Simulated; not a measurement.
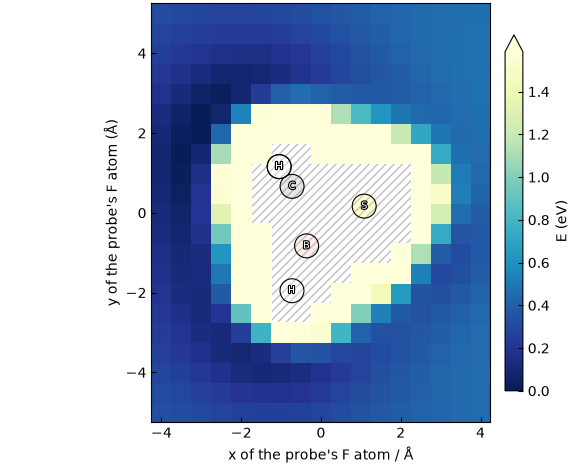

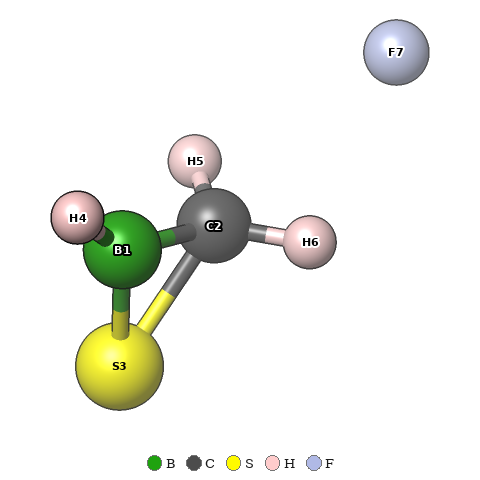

Energy landscape of CH₃BS (SMILES B1CS1) with the probe F-. 
- The probe is moved over the molecule's main plane.
- Coordinates scanned: (1) x of the probe's F atom; (2) y of the probe's F atom.
- Nothing is relaxed (molecule and probe rigid).
- The grid has 17 × 21 points. At 48 points there is no value (left out of the scan, as a rule where atoms come close).
- Energies are in eV, from the lowest grid point.
- Energies and slopes of some neighbouring points disagree (a jump in structure or state, or too coarse a mesh).
- All numbers below come from an electronic-structure code, RHF/def2-SVPD.

In the figure: one coloured cell a grid point, labelled circles for the molecule's atoms, projected on the plane, one colour for all values above the top of the scale, hatched blanks where no value was computed. The second picture is the structure at the lowest point.

### Where are the lowest and the highest points?

The lowest grid point is at x of the probe's F atom = −3.0 Å, y of the probe's F atom = 2.5 Å [nearest 2 H at 2.54 Å]. The highest grid point, x of the probe's F atom = −1.5 Å, y of the probe's F atom = 1.5 Å [nearest 2 H at 1.07 Å], lies 16.85 eV above the lowest.

Each point was launched as `dft run input.yaml --threads 1 --pin off --max-ram 2560MiB --backend cpu --events-out ev --progress --plain --runs-dir out`. Time for the 309 points that were run: 11 min on 1 thread of Arm Neoverse V2, on a shared host.
